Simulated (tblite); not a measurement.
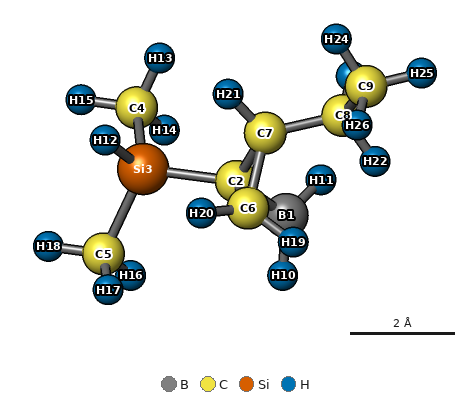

*The starting structure (ball-and-stick view, seen at a tilt; atoms are numbered from 1 in the order of the input).*

Bond lengths as drawn: B–C 1.59 Å, B–H 1.18 Å, C–C 1.52 to 1.54 Å, C–H 1.10 to 1.12 Å, C–Si 1.87 to 1.89 Å and H–Si 1.47 Å.

## Geometry relaxation, with input and output: C7H17BSi (part 1 of 4)

System: C7H17BSi.
Method: GFN2-xTB geometry optimisation, gas phase (tblite 0.8.0).

It belongs to a series of runs on one base structure; here: H on C replaced by C2H5.

### Input
```
{"job": {"kind": "relax", "xc": "GFN2-xTB", "basis": "xTB"}, "charge": 0, "multiplicity": 1}
B     -0.317500    -1.257900    -1.391800
C     -0.161000    -0.384200    -0.066900
Si    -1.698500     0.322700     0.725400
C     -2.510300     1.524000    -0.479700
C     -2.900100    -1.053900     1.136500
C      0.837200    -0.965200     0.944300
C      1.152200     0.355300     0.235100
C      2.285100     0.292100    -0.802500
C      3.610900     0.698100    -0.181100
H     -0.747000    -2.359300    -1.323000
H     -0.139100    -0.760000    -2.447000
H     -1.364800     1.040500     1.959800
H     -1.800500     2.330700    -0.705400
H     -2.784300     0.976800    -1.402500
H     -3.422400     1.957600    -0.004400
H     -3.184700    -1.583000     0.210000
H     -2.412600    -1.760000     1.831800
H     -3.808500    -0.632700     1.603200
H      1.445300    -1.831200     0.612400
H      0.598400    -0.830300     2.027800
H      1.059300     1.264900     0.881500
H      2.395300    -0.726400    -1.239900
H      2.041800     0.996700    -1.620200
H      3.534200     1.731200     0.210400
H      4.408700     0.666800    -0.946400
H      3.861600     0.009200     0.652300
```

The first line tells a small driver script what to run in tblite; the rest is the geometry in Å.

Machine: 1 CPU thread, shared host.

Command:
```bash
OMP_NUM_THREADS=1 python <driver script> task.json out
```

### The program's output
```
step      E/eV     max force
  0    -722.76426    1.904
  1    -722.95822    1.033
  2    -723.07084    0.466
  3    -723.09944    0.356
  4    -723.12359    0.355
  5    -723.13408    0.267
  6    -723.14620    0.224
  7    -723.15246    0.213
  8    -723.15675    0.136
  9    -723.15952    0.119
 10    -723.16183    0.109
 11    -723.16387    0.116
 12    -723.16595    0.103
 13    -723.16802    0.105
 14    -723.16990    0.107
 15    -723.17138    0.077
 16    -723.17249    0.065
 17    -723.17342    0.058
 18    -723.17433    0.061
 19    -723.17527    0.071
 20    -723.17609    0.082
 21    -723.17670    0.054
 22    -723.17713    0.050
 23    -723.17751    0.042
 24    -723.17787    0.064
 25    -723.17822    0.059
 26    -723.17856    0.034
 27    -723.17890    0.038
 28    -723.17928    0.059
 29    -723.17969    0.079
 30    -723.18010    0.067
 31    -723.18047    0.039
 32    -723.18080    0.045
 33    -723.18110    0.043
 34    -723.18137    0.042
 35    -723.18162    0.033
 36    -723.18189    0.042
 37    -723.18222    0.049
 38    -723.18260    0.053
 39    -723.18297    0.045
 40    -723.18329    0.037
 41    -723.18356    0.049
 42    -723.18382    0.049
 43    -723.18406    0.039
 44    -723.18426    0.033
 45    -723.18441    0.036
 46    -723.18453    0.033
 47    -723.18465    0.025
 48    -723.18477    0.026
 49    -723.18487    0.032
 50    -723.18497    0.039
 51    -723.18509    0.036
 52    -723.18523    0.031
 53    -723.18537    0.023
 54    -723.18550    0.023
 55    -723.18560    0.026
 56    -723.18571    0.028
 57    -723.18582    0.024
 58    -723.18592    0.024
 59    -723.18604    0.026
 60    -723.18615    0.024
 61    -723.18626    0.021
 62    -723.18634    0.019
 63    -723.18641    0.015
 64    -723.18647    0.019
 65    -723.18653    0.018
 66    -723.18660    0.019
 67    -723.18668    0.019
 68    -723.18677    0.022
 69    -723.18685    0.018
 70    -723.18692    0.018
 71    -723.18697    0.015
 72    -723.18702    0.017
 73    -723.18706    0.019
 74    -723.18709    0.013
 75    -723.18712    0.009
```

### Trajectory as extended XYZ (Å, eV, eV/Å), 32 of the 76 frames kept, from step=0 to step=75
```
26
Properties=species:S:1:pos:R:3:forces:R:3 step=0 energy=-722.76426
B    -0.3175   -1.2579   -1.3918   -0.3020   0.7040   0.4860
C    -0.1610   -0.3842   -0.0669    1.6000  -0.9700  -0.3500
Si   -1.6985    0.3227    0.7254   -0.1230   0.3440   0.0070
C    -2.5103    1.5240   -0.4797   -0.4560   0.2480  -0.0170
C    -2.9001   -1.0539    1.1365   -0.4050  -0.4920   0.1750
C     0.8372   -0.9652    0.9443    0.0490   1.0510   0.1740
C     1.1522    0.3553    0.2351   -0.4570  -1.0740   0.0060
C     2.2851    0.2921   -0.8025   -0.5510   0.4180   0.0230
C     3.6109    0.6981   -0.1811    0.3870   0.1650   0.2510
H    -0.7470   -2.3593   -1.3230    0.1980   0.3030   0.0190
H    -0.1391   -0.7600   -2.4470    0.0340  -0.1760   0.1770
H    -1.3648    1.0405    1.9598    0.1410   0.0900   0.1820
H    -1.8005    2.3307   -0.7054   -0.5210  -0.2310  -0.1570
H    -2.7843    0.9768   -1.4025    0.0820   0.6310   0.4910
H    -3.4224    1.9576   -0.0044    0.7230  -0.2590  -0.6560
H    -3.1847   -1.5830    0.2100    0.0490   0.1300   0.6480
H    -2.4126   -1.7600    1.8318   -0.5530   0.2250  -0.3900
H    -3.8085   -0.6327    1.6032    0.4620  -0.4700  -0.2130
H     1.4453   -1.8312    0.6124   -0.6250   0.6280   0.6730
H     0.5984   -0.8303    2.0278    0.3500  -0.6740  -1.0260
H     1.0593    1.2649    0.8815    0.3800  -0.7790  -0.8730
H     2.3953   -0.7264   -1.2399   -0.3930   0.6040   0.3400
H     2.0418    0.9967   -1.6202    0.1200  -0.3260   0.1800
H     3.5342    1.7312    0.2104    0.1710  -0.5970  -0.1430
H     4.4087    0.6668   -0.9464   -0.3160   0.0080   0.5130
H     3.8616    0.0092    0.6523   -0.0420   0.5000  -0.5190
26
Properties=species:S:1:pos:R:3:forces:R:3 step=2 energy=-723.07084
B    -0.3298   -1.2345   -1.3765   -0.1860  -0.0160  -0.1260
C    -0.1226   -0.4162   -0.0781   -0.2160   0.0360   0.2440
Si   -1.6975    0.3288    0.7216    0.2490  -0.1790  -0.0920
C    -2.5191    1.5301   -0.4797    0.3260  -0.1520   0.0940
C    -2.9085   -1.0646    1.1404    0.2510   0.2690  -0.0920
C     0.8467   -0.9422    0.9517    0.1330  -0.0120  -0.1730
C     1.1485    0.3301    0.2295    0.2230  -0.0310  -0.2700
C     2.2709    0.3046   -0.7944    0.1650   0.0770   0.0760
C     3.6150    0.7024   -0.1768   -0.3060  -0.0360  -0.1280
H    -0.7387   -2.3448   -1.3217    0.0970   0.2630   0.0460
H    -0.1384   -0.7664   -2.4392   -0.0170  -0.0120   0.1090
H    -1.3585    1.0441    1.9671    0.1200   0.0020   0.0160
H    -1.8209    2.3238   -0.7128   -0.1340   0.1520  -0.1960
H    -2.7828    1.0007   -1.3869   -0.1010   0.1740  -0.1240
H    -3.4016    1.9515   -0.0275   -0.2070   0.1630  -0.0910
H    -3.1848   -1.5814    0.2318   -0.1240  -0.1920   0.0150
H    -2.4332   -1.7559    1.8201   -0.1560  -0.2330   0.0940
H    -3.7956   -0.6505    1.5975   -0.1520  -0.1370   0.0950
H     1.4205   -1.8052    0.6416   -0.0070  -0.0600   0.3490
H     0.6099   -0.8561    1.9951   -0.0140  -0.2680   0.2320
H     1.0738    1.2332    0.8448    0.1400  -0.1640  -0.4130
H     2.3786   -0.7021   -1.2264   -0.2600   0.1990   0.1470
H     2.0445    0.9875   -1.6159   -0.0520   0.0370  -0.0150
H     3.5418    1.7128    0.2073    0.1170   0.1160   0.1160
H     4.3993    0.6670   -0.9285    0.0390  -0.0100   0.0460
H     3.8615    0.0260    0.6357    0.0750   0.0130   0.0420
26
Properties=species:S:1:pos:R:3:forces:R:3 step=5 energy=-723.13408
B    -0.3453   -1.2249   -1.3766    0.0030   0.0590   0.0440
C    -0.1231   -0.4232   -0.0707    0.0850  -0.0060  -0.0400
Si   -1.6794    0.3226    0.7194   -0.0630   0.0730   0.0760
C    -2.5073    1.5264   -0.4749   -0.0780   0.1200  -0.1010
C    -2.8993   -1.0574    1.1380   -0.0950  -0.1600   0.0540
C     0.8558   -0.9387    0.9522   -0.0140  -0.1410   0.1210
C     1.1571    0.3199    0.2116   -0.0780  -0.0080   0.0690
C     2.2744    0.3137   -0.7956   -0.0310  -0.0110  -0.1210
C     3.6054    0.7052   -0.1786    0.1430   0.0680   0.0750
H    -0.7322   -2.3265   -1.3176   -0.0710  -0.0730   0.0280
H    -0.1394   -0.7660   -2.4319   -0.0180   0.1020  -0.0410
H    -1.3462    1.0437    1.9680    0.1120  -0.0340  -0.0390
H    -1.8349    2.3359   -0.7308   -0.0180   0.0990  -0.0860
H    -2.7896    1.0203   -1.3925   -0.0150   0.0430  -0.0520
H    -3.4053    1.9589   -0.0425    0.0430  -0.0040  -0.0270
H    -3.1934   -1.5942    0.2409   -0.0210  -0.0360   0.0320
H    -2.4520   -1.7708    1.8222   -0.0670  -0.0680   0.0130
H    -3.8001   -0.6659    1.6016    0.0240  -0.0270  -0.0010
H     1.4188   -1.8115    0.6742    0.1310  -0.2150   0.0890
H     0.6133   -0.8827    2.0017    0.0160  -0.0310   0.0820
H     1.0885    1.2203    0.8059    0.0350   0.2160  -0.0590
H     2.3553   -0.6873   -1.2154   -0.0310  -0.1490  -0.1060
H     2.0409    0.9905   -1.6171   -0.0330   0.1240  -0.0730
H     3.5526    1.7162    0.2152    0.0370   0.0610   0.0500
H     4.3987    0.6664   -0.9208    0.0230   0.0110  -0.0220
H     3.8657    0.0316    0.6341   -0.0190  -0.0130   0.0330
26
Properties=species:S:1:pos:R:3:forces:R:3 step=7 energy=-723.15246
B    -0.3516   -1.2187   -1.3753    0.0350  -0.0160   0.0110
C    -0.1200   -0.4253   -0.0676    0.0990  -0.1070   0.0340
Si   -1.6767    0.3237    0.7226   -0.2000   0.0150  -0.0720
C    -2.5058    1.5327   -0.4802   -0.0440   0.0800  -0.0900
C    -2.9006   -1.0640    1.1404   -0.0670  -0.0950   0.0360
C     0.8592   -0.9485    0.9588    0.0290  -0.0140   0.0380
C     1.1572    0.3160    0.2091    0.0560  -0.0110   0.1420
C     2.2752    0.3160   -0.8041   -0.0420  -0.0310   0.0370
C     3.6091    0.7105   -0.1755    0.0010  -0.0170  -0.0270
H    -0.7349   -2.3235   -1.3137   -0.0690  -0.0250   0.0010
H    -0.1416   -0.7579   -2.4315   -0.0460   0.0790   0.0120
H    -1.3322    1.0410    1.9656    0.0990  -0.0030   0.0090
H    -1.8417    2.3492   -0.7451   -0.0190   0.0200  -0.0210
H    -2.7939    1.0310   -1.4001    0.0200   0.0100  -0.0040
H    -3.4057    1.9630   -0.0496    0.0440  -0.0020   0.0080
H    -3.1990   -1.6031    0.2456    0.0040  -0.0010   0.0100
H    -2.4642   -1.7835    1.8253   -0.0080  -0.0340   0.0120
H    -3.8017   -0.6737    1.6041    0.0160   0.0070  -0.0030
H     1.4285   -1.8304    0.6946   -0.0050   0.0210   0.0530
H     0.6152   -0.8956    2.0131    0.0370   0.0250  -0.0780
H     1.0969    1.2317    0.7856   -0.0090   0.0800   0.0000
H     2.3435   -0.6916   -1.2190    0.0610   0.0020  -0.1140
H     2.0368    1.0010   -1.6227    0.0180   0.0010   0.0300
H     3.5599    1.7231    0.2226    0.0080  -0.0470  -0.0170
H     4.4010    0.6671   -0.9198    0.0250   0.0350   0.0130
H     3.8662    0.0323    0.6368   -0.0440   0.0280  -0.0190
26
Properties=species:S:1:pos:R:3:forces:R:3 step=10 energy=-723.16183
B    -0.3509   -1.2185   -1.3736    0.0140  -0.0200   0.0270
C    -0.1135   -0.4342   -0.0607   -0.0410   0.0120   0.0300
Si   -1.6892    0.3232    0.7168    0.0890  -0.0550  -0.0310
C    -2.5078    1.5415   -0.4899    0.0200  -0.0340   0.0170
C    -2.9060   -1.0740    1.1442    0.0150   0.0340  -0.0130
C     0.8650   -0.9536    0.9651    0.0310   0.0400   0.0180
C     1.1630    0.3130    0.2191    0.0040   0.0000  -0.0460
C     2.2738    0.3140   -0.8048    0.0330  -0.0040   0.0210
C     3.6097    0.7107   -0.1776   -0.0150  -0.0250  -0.0220
H    -0.7436   -2.3231   -1.3124   -0.0340   0.0340  -0.0280
H    -0.1487   -0.7454   -2.4286   -0.0590   0.0340   0.0620
H    -1.3155    1.0378    1.9622    0.0200  -0.0490  -0.0890
H    -1.8460    2.3591   -0.7548    0.0060   0.0090  -0.0070
H    -2.7949    1.0370   -1.4069   -0.0090   0.0100  -0.0450
H    -3.4041    1.9668   -0.0520   -0.0260   0.0380  -0.0040
H    -3.2026   -1.6092    0.2478   -0.0240  -0.0290  -0.0050
H    -2.4705   -1.7942    1.8289    0.0050  -0.0060   0.0050
H    -3.8034   -0.6770    1.6062   -0.0390  -0.0120   0.0200
H     1.4341   -1.8380    0.7099    0.0160   0.0400   0.0090
H     0.6189   -0.8987    2.0149   -0.0010   0.0370   0.0550
H     1.0998    1.2438    0.7763   -0.0110  -0.0680   0.0250
H     2.3443   -0.6910   -1.2322    0.0420   0.0710  -0.0320
H     2.0361    1.0053   -1.6202   -0.0100  -0.0250   0.0700
H     3.5638    1.7218    0.2240   -0.0280  -0.0280  -0.0320
H     4.4051    0.6711   -0.9183    0.0130   0.0080   0.0020
H     3.8622    0.0347    0.6366   -0.0110  -0.0120  -0.0080
26
Properties=species:S:1:pos:R:3:forces:R:3 step=12 energy=-723.16595
B    -0.3490   -1.2202   -1.3701   -0.0230   0.0190   0.0390
C    -0.1114   -0.4394   -0.0550    0.0300   0.0220  -0.0380
Si   -1.6906    0.3188    0.7103    0.0730  -0.0180   0.0070
C    -2.5081    1.5436   -0.4940   -0.0010  -0.0270   0.0150
C    -2.9084   -1.0771    1.1454   -0.0020   0.0130  -0.0150
C     0.8704   -0.9517    0.9702   -0.0230  -0.0020   0.0490
C     1.1664    0.3110    0.2220   -0.0540  -0.0030  -0.0660
C     2.2749    0.3126   -0.8027    0.0150   0.0130  -0.0370
C     3.6091    0.7083   -0.1806    0.0560   0.0120   0.0400
H    -0.7513   -2.3205   -1.3144   -0.0220   0.0060  -0.0270
H    -0.1576   -0.7361   -2.4216   -0.0430   0.0240   0.0480
H    -1.3052    1.0322    1.9532   -0.0010  -0.0430  -0.0850
H    -1.8478    2.3638   -0.7596    0.0030  -0.0310   0.0120
H    -2.7956    1.0408   -1.4132   -0.0110   0.0300  -0.0080
H    -3.4043    1.9712   -0.0535    0.0160  -0.0030  -0.0300
H    -3.2059   -1.6140    0.2488   -0.0210  -0.0110   0.0260
H    -2.4729   -1.7993    1.8306   -0.0070   0.0390  -0.0260
H    -3.8068   -0.6795    1.6085    0.0060  -0.0260  -0.0030
H     1.4374   -1.8367    0.7180    0.0470   0.0040  -0.0050
H     0.6213   -0.8963    2.0183    0.0020   0.0470   0.0920
H     1.0999    1.2437    0.7747   -0.0030  -0.0580   0.0350
H     2.3494   -0.6845   -1.2423    0.0140  -0.0230  -0.0060
H     2.0353    1.0049   -1.6125   -0.0390   0.0590  -0.0070
H     3.5630    1.7178    0.2213   -0.0360   0.0320  -0.0060
H     4.4081    0.6739   -0.9171    0.0020  -0.0230  -0.0200
H     3.8588    0.0352    0.6352    0.0220  -0.0500   0.0160
26
Properties=species:S:1:pos:R:3:forces:R:3 step=15 energy=-723.17138
B    -0.3510   -1.2207   -1.3620   -0.0670   0.0050  -0.0230
C    -0.1046   -0.4462   -0.0503    0.0290  -0.0470  -0.0010
Si   -1.6876    0.3101    0.6997   -0.0680   0.0060  -0.0360
C    -2.5077    1.5434   -0.4987    0.0000  -0.0060  -0.0170
C    -2.9117   -1.0797    1.1447   -0.0070  -0.0070  -0.0190
C     0.8755   -0.9500    0.9824   -0.0090  -0.0140   0.0010
C     1.1679    0.3072    0.2203    0.0390  -0.0220   0.0400
C     2.2782    0.3124   -0.8042   -0.0120   0.0200  -0.0260
C     3.6130    0.7062   -0.1805   -0.0070   0.0130   0.0130
H    -0.7649   -2.3161   -1.3203   -0.0100  -0.0220  -0.0050
H    -0.1757   -0.7192   -2.4062   -0.0220   0.0250  -0.0090
H    -1.2899    1.0201    1.9323    0.0070   0.0190   0.0230
H    -1.8496    2.3658   -0.7644    0.0330  -0.0490   0.0310
H    -2.7980    1.0500   -1.4226   -0.0090   0.0070   0.0130
H    -3.4024    1.9763   -0.0591    0.0230  -0.0420  -0.0050
H    -3.2137   -1.6223    0.2533   -0.0180  -0.0010   0.0020
H    -2.4768   -1.8016    1.8301    0.0200   0.0370  -0.0130
H    -3.8103   -0.6857    1.6111    0.0280   0.0120  -0.0170
H     1.4472   -1.8332    0.7306    0.0110   0.0150   0.0380
H     0.6258   -0.8868    2.0330    0.0320   0.0370  -0.0180
H     1.0998    1.2370    0.7761    0.0030  -0.0010   0.0110
H     2.3576   -0.6785   -1.2570   -0.0220  -0.0300   0.0230
H     2.0295    1.0130   -1.6036   -0.0040   0.0620  -0.0380
H     3.5582    1.7166    0.2178    0.0070   0.0220   0.0270
H     4.4126    0.6745   -0.9175   -0.0130  -0.0300   0.0080
H     3.8578    0.0300    0.6352    0.0380  -0.0080  -0.0050
26
Properties=species:S:1:pos:R:3:forces:R:3 step=17 energy=-723.17342
B    -0.3568   -1.2204   -1.3605   -0.0390  -0.0060  -0.0240
C    -0.1008   -0.4509   -0.0492   -0.0330  -0.0200   0.0310
Si   -1.6896    0.3071    0.6939    0.0040  -0.0090  -0.0060
C    -2.5074    1.5421   -0.5011    0.0090  -0.0130  -0.0140
C    -2.9131   -1.0805    1.1427    0.0020   0.0020  -0.0170
C     0.8764   -0.9505    0.9870    0.0320   0.0030  -0.0220
C     1.1704    0.3046    0.2212    0.0220  -0.0010   0.0160
C     2.2788    0.3138   -0.8069   -0.0080   0.0110   0.0220
C     3.6143    0.7066   -0.1791   -0.0390  -0.0030  -0.0230
H    -0.7705   -2.3162   -1.3231   -0.0120  -0.0140  -0.0040
H    -0.1840   -0.7115   -2.4011   -0.0310   0.0210  -0.0240
H    -1.2847    1.0168    1.9256   -0.0080   0.0160   0.0160
H    -1.8473    2.3625   -0.7635    0.0520  -0.0170   0.0180
H    -2.7997    1.0535   -1.4253   -0.0120  -0.0200  -0.0280
H    -3.4003    1.9750   -0.0615   -0.0150  -0.0170   0.0220
H    -3.2179   -1.6254    0.2549   -0.0200  -0.0160  -0.0280
H    -2.4764   -1.7992    1.8287    0.0370   0.0080   0.0060
H    -3.8097   -0.6870    1.6108   -0.0040   0.0340  -0.0020
H     1.4521   -1.8312    0.7373    0.0050  -0.0120   0.0490
H     0.6296   -0.8801    2.0381    0.0250   0.0210  -0.0340
H     1.0998    1.2338    0.7781    0.0050   0.0050  -0.0060
H     2.3589   -0.6787   -1.2601   -0.0290   0.0380   0.0230
H     2.0268    1.0207   -1.6032    0.0260  -0.0120   0.0150
H     3.5566    1.7181    0.2185    0.0300  -0.0240   0.0210
H     4.4131    0.6723   -0.9173   -0.0110  -0.0050   0.0190
H     3.8605    0.0271    0.6350    0.0100   0.0310  -0.0260
26
Properties=species:S:1:pos:R:3:forces:R:3 step=19 energy=-723.17527
B    -0.3652   -1.2202   -1.3607    0.0100   0.0030   0.0050
C    -0.0987   -0.4571   -0.0465   -0.0230   0.0160   0.0010
Si   -1.6912    0.3040    0.6886    0.0600  -0.0110   0.0370
C    -2.5068    1.5401   -0.5045    0.0050  -0.0160  -0.0030
C    -2.9146   -1.0816    1.1397    0.0000   0.0000  -0.0050
C     0.8795   -0.9507    0.9900    0.0320   0.0030  -0.0100
C     1.1733    0.3021    0.2232   -0.0540   0.0260  -0.0370
C     2.2784    0.3162   -0.8078   -0.0070   0.0020   0.0370
C     3.6134    0.7069   -0.1792   -0.0010  -0.0040  -0.0120
H    -0.7766   -2.3176   -1.3262   -0.0110   0.0060  -0.0110
H    -0.1944   -0.7029   -2.3984   -0.0480   0.0040  -0.0100
H    -1.2808    1.0150    1.9206   -0.0280   0.0010  -0.0110
H    -1.8412    2.3577   -0.7610    0.0300  -0.0050   0.0000
H    -2.8021    1.0554   -1.4296    0.0010  -0.0180  -0.0340
H    -3.3989    1.9721   -0.0622   -0.0080   0.0000   0.0170
H    -3.2233   -1.6293    0.2546   -0.0100  -0.0120  -0.0140
H    -2.4732   -1.7958    1.8276    0.0190  -0.0030  -0.0030
H    -3.8089   -0.6856    1.6101   -0.0070   0.0270  -0.0010
H     1.4572   -1.8305    0.7472    0.0190  -0.0480   0.0280
H     0.6351   -0.8720    2.0402    0.0060   0.0070   0.0000
H     1.1002    1.2313    0.7796    0.0010   0.0100  -0.0070
H     2.3577   -0.6762   -1.2611   -0.0250   0.0450   0.0030
H     2.0264    1.0270   -1.6018    0.0250  -0.0450   0.0370
H     3.5575    1.7178    0.2209    0.0310  -0.0280   0.0100
H     4.4127    0.6697   -0.9159    0.0000   0.0190  -0.0090
H     3.8637    0.0266    0.6328   -0.0190   0.0210  -0.0100
```

Timing: the GFN2-xTB geometry optimisation behind this (26 atoms in its input) took 1.3 s (wall time) on one thread of Arm Neoverse N1, with a peak memory of 0.18 GiB. The machine was shared with other jobs, which can slow a run.
